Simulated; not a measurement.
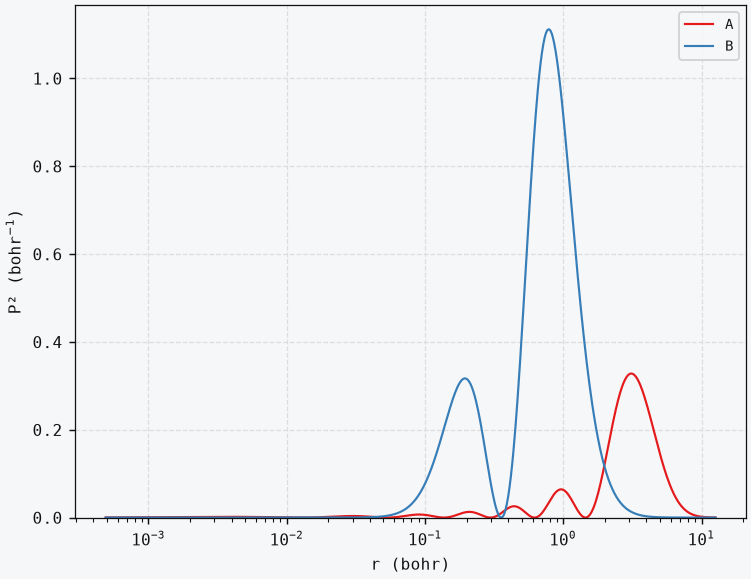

The neutral nobelium atom; electrons: [Rn] 5f14 7s2. Theory: scalar-relativistic Kohn-Sham, Slater X-alpha with alpha = 0.667, spin-polarised, spherical densities, point nucleus (computed with the in-house radial solver).

```
Z 102
configuration [Rn] 5f14 7s2
relativity scalar-relativistic
functional xalpha 0.667
spin polarised
nucleus point
c 137.035999084
```

The plot shows the radial probability densities P² of 7s and 5f.

### Which curve belongs to which orbital?

A is 7s; B is 5f. 5f: outer maximum at 0.786 bohr, ⟨r⟩ = 1.06 bohr, 1 node, eigenvalue −4.60 eV; 7s: outer maximum at 3.11 bohr, ⟨r⟩ = 3.81 bohr, 6 nodes, eigenvalue −3.47 eV.

The run behind this needed 0.41 s of wall time on one thread (processor not recorded).
